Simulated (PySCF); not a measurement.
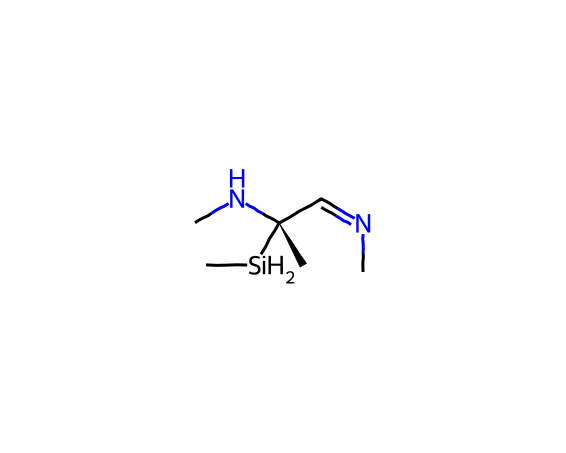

The geometry was computed by an optimisation with GFN2-xTB. No frequency run is at hand to confirm it as a minimum. Properties computed with PBE0/pcSseg-1, gas phase (PySCF 2.14.0).

Estimate the HOMO–LUMO gap.

6.40 eV.

Estimate the dipole moment.

2.35 D.

What is the HOMO energy (Kohn–Sham orbital)?

−6.52 eV.

The geometry is semi-empirical. Around Si such bond lengths and angles can be off by a tenth of an ångström or more and by several degrees, and values that hang on the shape move with them.

Cost: the PBE0/pcSseg-1 NMR shielding run behind this (25 atoms in its input) took 79 s of wall time on one thread of Arm Neoverse V1, with a peak memory of 1.1 GiB. The host was shared with other jobs, which can slow a run.
